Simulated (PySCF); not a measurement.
## Electronic structure of C5H7BSi in real space

The calculation's input:

```
{"job": {"kind": "nmr", "xc": "PBE0", "basis": "pcSseg-1"}, "charge": 0, "multiplicity": 1}
B      2.450391     0.789532    -0.832408
Si     0.973612     0.455669     0.380108
C      0.611851    -1.307380     0.993699
C     -0.490927    -1.479911     0.268719
C     -0.685428    -0.192634    -0.490762
C     -1.889156     0.504843    -0.160125
C     -2.891226     1.085750     0.151524
H      2.965072     1.837823    -0.888724
H      2.845981    -0.037134    -1.559134
H      0.599294     1.434654     1.419235
H      1.061242    -2.023847     1.663267
H     -1.150414    -2.333590     0.201235
H     -0.627421    -0.326431    -1.574790
H     -3.773549     1.592182     0.405991
```

Command:

```sh
OMP_NUM_THREADS=1 python probes_run.py task.json out
```

Geometry: GFN2-xTB.

The calculation used PBE0/pcSseg-1, SCF density, gas phase, non-relativistic in PySCF.

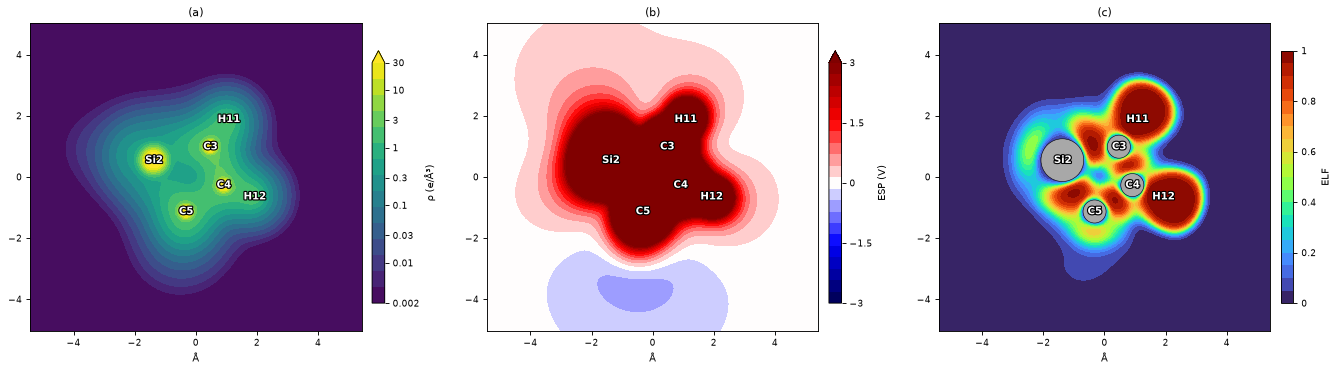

Figure 1. (a) electron density; (b) electrostatic potential; (c) ELF on the plane of atoms C3, C4 and C5. Grey discs cover the atomic cores in the ELF map.

Read the bonding off the picture.

The plane passes through Si, C and H nuclei.
C–Si (1.90 Å): ρ is about 0.87 e/Å³ halfway; the ELF peaks at about 0.95 between the atoms; localised, covalent bonding.
C–C (1.33 Å): ρ is about 2.3 e/Å³ halfway; the ELF peaks at about 0.90 between the atoms; a multiple bond.
C–Si (1.98 Å): ρ is about 0.76 e/Å³ halfway; the ELF peaks at about 0.95 between the atoms: a covalent bond.
In this plane, outside the dense part of the molecule, the potential is most negative (−0.6 V) near C6, which lies off the plane.

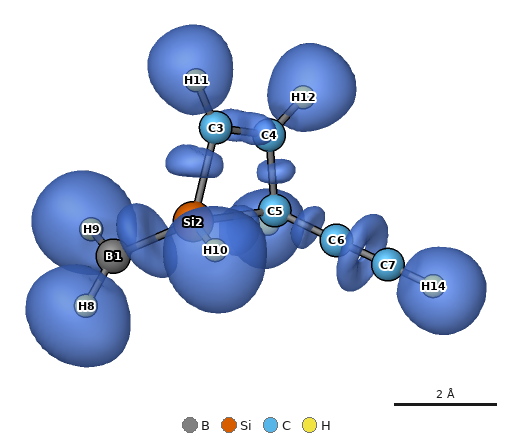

Figure 2. Isosurface of the ELF at 0.85 (blue), seen across its widest extent. Core shells and regions of very low density are left out.

What do the ELF domains correspond to?

At this value the surface marks out one region between bonded B–Si atoms (shared pairs), four regions between bonded C–C atoms (shared pairs), two regions between bonded C–Si atoms (shared pairs) and seven regions around hydrogen nuclei. Along the contacts the grid gives the following. C–C (1.20 Å): the ELF peaks at about 0.85 between the atoms; a multiple bond.

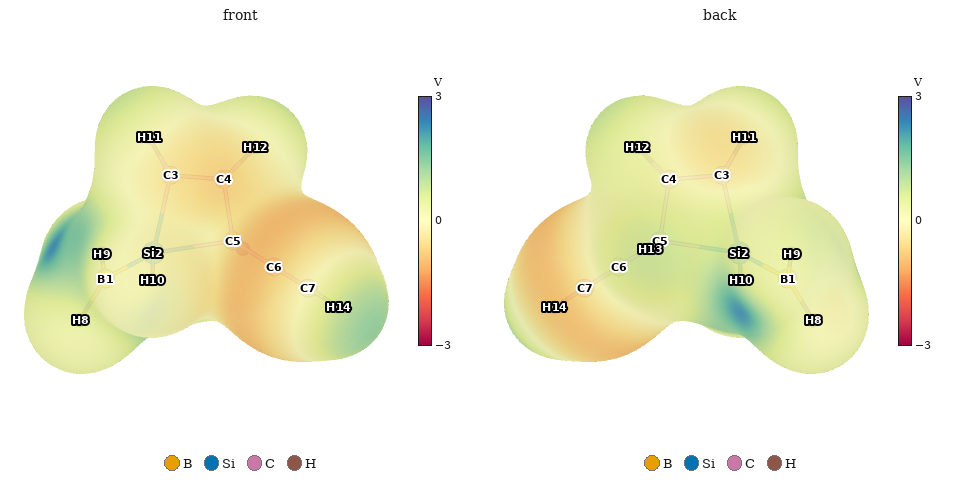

Figure 3. The molecular electrostatic potential painted on the density surface at 0.002 e/bohr³, seen from the front and from behind; red is negative and blue positive.

Where is the surface potential most negative and most positive?

The most negative region (about −1.0 V) lies over C6 and C7, the most positive (about +2.2 V) over B1.

How polar is the molecule by this calculation?

Its dipole moment is 1.14 D.

Run time: the PBE0/pcSseg-1 NMR shielding run behind this (14 atoms in its input) took 49 s (wall time) on one thread of Arm Neoverse N1, with a peak memory of 0.74 GiB. The host was shared, so the time is rough.
